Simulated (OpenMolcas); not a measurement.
# C8H10 (o-xylene): RI-MP2/ANO-S-VDZ (RICD fitting)

What is the energy change on altering one bond length of C8H10 (o-xylene) at RI-MP2/ANO-S-VDZ (RICD fitting)? 

The results are computed with OpenMolcas 26.06.

## Step 1: Starting point

C8H10: 18 atoms, total charge 0, spin state singlet. As SMILES, `Cc1ccccc1C`. The coordinates come from a GFN2-xTB relaxation.

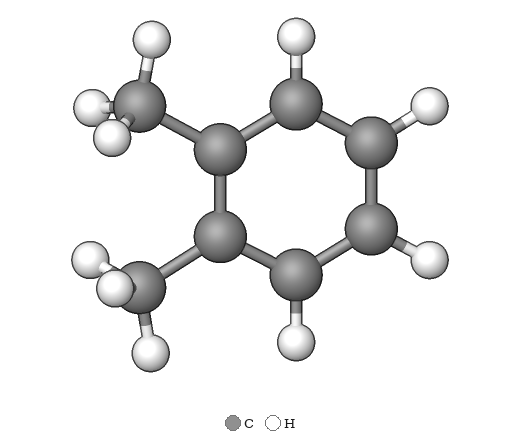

The structure, seen from a chosen angle (carbon grey, hydrogen white).

## Step 2: The energy at RI-MP2/ANO-S-VDZ (RICD fitting)

geom.xyz reads:

```xyz
18

C      1.219600    -1.641930     0.495700
C      0.618440    -0.389800    -0.066960
C      1.318890     0.366400    -0.996170
C      0.782810     1.526200    -1.526720
C     -0.473970     1.943040    -1.127860
C     -1.180270     1.197350    -0.200950
C     -0.650600     0.033490     0.338630
C     -1.433030    -0.758640     1.341430
H      2.184660    -1.845370     0.038160
H      1.360690    -1.548680     1.572620
H      0.565420    -2.495450     0.320840
H      2.301250     0.040820    -1.309640
H      1.344770     2.100980    -2.248150
H     -0.904490     2.845890    -1.535800
H     -2.162790     1.524040     0.110260
H     -2.378210    -0.270730     1.565200
H     -0.871020    -0.868850     2.268350
H     -1.642150    -1.758740     0.961080
```

job.input reads:

```
>>> EXPORT MOLCAS_PRINT=2

&gateway
 coord = geom.xyz
 basis = ANO-S-VDZ
 group = NoSym
 ricd

&seward

&scf
 prorbitals = 1 1

&mbpt2
 frozen = 8
```

Launch:

```bash
export MOLCAS_MEM=1860
pymolcas job.input > job.log
```

Output (excerpt; [...] marks lines left out):

```text
--- Start Module: gateway ---
[...]
--- Stop Module: gateway /rc=_RC_ALL_IS_WELL_ ---
[...]
      Basis functions           92
[...]
--- Start Module: scf ---
[...]
       Convergence after  11 Iterations
[...]
::    Total SCF energy                               -308.6808199115
[...]
      Total spin, S                                     0.0000000000
[...]
      Total electronic charge=   58.000000
      Total            charge=   -0.000000
[...]
      Dipole Moment (debye):
      Origin of the operator (angstrom)=    0.0209    0.2359   -0.1806
                   X= -5.1189E-02               Y= -5.8144E-01               Z=  4.4737E-01           Total=  7.3542E-01
      Quadrupole Moment (debye*angstrom):
[...]
--- Stop Module: scf /rc=_RC_ALL_IS_WELL_ ---
[...]
--- Start Module: mbpt2 ---
[...]
WARNING!
Default frozen orbitals as non valence orbitals is overwritten by user input.
Default values:   8
[...]
       Reference weight ( Cref**2 )         =        0.78061
::    Total MBPT2 energy                             -309.3273027933
[...]
--- Stop Module: mbpt2 /rc=_RC_ALL_IS_WELL_ ---
[...]
```

It took 3.9 s on 1 thread of Arm Neoverse V1, shared host; peak memory 0.082 GiB.

## Step 3: The distorted shape, same level

geom.xyz reads:

```xyz
18

C      0.737111    -1.540219     0.724450
C      0.135951    -0.288089     0.161790
C      0.836401     0.468111    -0.767420
C      0.300321     1.627911    -1.297970
C     -0.956459     2.044751    -0.899110
C     -1.662759     1.299061     0.027800
C     -1.133089     0.135201     0.567380
C     -1.915519    -0.656929     1.570180
H      2.184660    -1.845370     0.038160
H      0.878201    -1.446969     1.801370
H      0.082931    -2.393739     0.549590
H      1.818761     0.142531    -1.080890
H      0.862281     2.202691    -2.019400
H     -1.386979     2.947601    -1.307050
H     -2.645279     1.625751     0.339010
H     -2.860699    -0.169019     1.793950
H     -1.353509    -0.767139     2.497100
H     -2.124639    -1.657029     1.189830
```

job.inp reads:

```
* C8H10 RI-MP2

&GATEWAY
 COORD = geom.xyz
 BASIS = ANO-S-VDZ
 GROUP = NoSym
 RICD

&SEWARD

&SCF
 PRORBITALS = 1 1

&MBPT2
 FROZEN = 8
```

Launch:

```bash
export MOLCAS_MEM=1860
pymolcas job.inp > job.log
```

Output (excerpt; [...] marks lines left out):

```text
--- Start Module: gateway ---
[...]
--- Stop Module: gateway /rc=_RC_ALL_IS_WELL_ ---
[...]
      Basis functions           92
[...]
--- Start Module: scf ---
[...]
       Convergence after  13 Iterations
[...]
::    Total SCF energy                               -308.5963852182
[...]
      Total spin, S                                     0.0000000000
[...]
      Total electronic charge=   58.000000
      Total            charge=   -0.000000
[...]
      Dipole Moment (debye):
      Origin of the operator (angstrom)=   -0.4570    0.3366    0.0460
                   X= -8.3600E-01               Y= -1.2702E-01               Z=  5.9875E-01           Total=  1.0361E+00
      Quadrupole Moment (debye*angstrom):
[...]
--- Stop Module: scf /rc=_RC_ALL_IS_WELL_ ---
[...]
--- Start Module: mbpt2 ---
[...]
WARNING!
Default frozen orbitals as non valence orbitals is overwritten by user input.
Default values:   8
[...]
       Reference weight ( Cref**2 )         =        0.77192
::    Total MBPT2 energy                             -309.2574554509
[...]
--- Stop Module: mbpt2 /rc=_RC_ALL_IS_WELL_ ---
[...]
```

It took 4.2 s on 1 thread of Arm Neoverse V1, shared host; peak memory 0.082 GiB.

## Step 4: Results

At RI-MP2/ANO-S-VDZ (RICD fitting), 8 core orbitals frozen:

| quantity | value |
| --- | --- |
| first shape: total energy | -309.32730 Eh |
| first shape: dipole moment (mean-field density) | 0.74 D |
| first shape: HOMO energy (Hartree–Fock orbitals) | -8.89 eV |
| first shape: LUMO energy (Hartree–Fock orbitals) | 3.24 eV |
| first shape: HOMO–LUMO gap (Hartree–Fock orbitals) | 12.12 eV |
| first shape: correlation energy (8 core orbitals frozen) | -646.5 mEh |
| distorted shape: total energy | -309.25746 Eh |
| distorted shape: dipole moment (mean-field density) | 1.04 D |
| distorted shape: HOMO energy (Hartree–Fock orbitals) | -9.05 eV |
| distorted shape: LUMO energy (Hartree–Fock orbitals) | 2.92 eV |
| distorted shape: HOMO–LUMO gap (Hartree–Fock orbitals) | 11.97 eV |
| distorted shape: correlation energy (8 core orbitals frozen) | -661.1 mEh |
| energy change with the C1–H9 bond stretched from 1.087 to 1.631 Å | 1.901 eV |

With the C1–H9 bond stretched from 1.087 to 1.631 Å the energy rises by 1.90 eV (44 kcal/mol). The first shape isn't relaxed at this level, so the change isn't measured from a minimum.
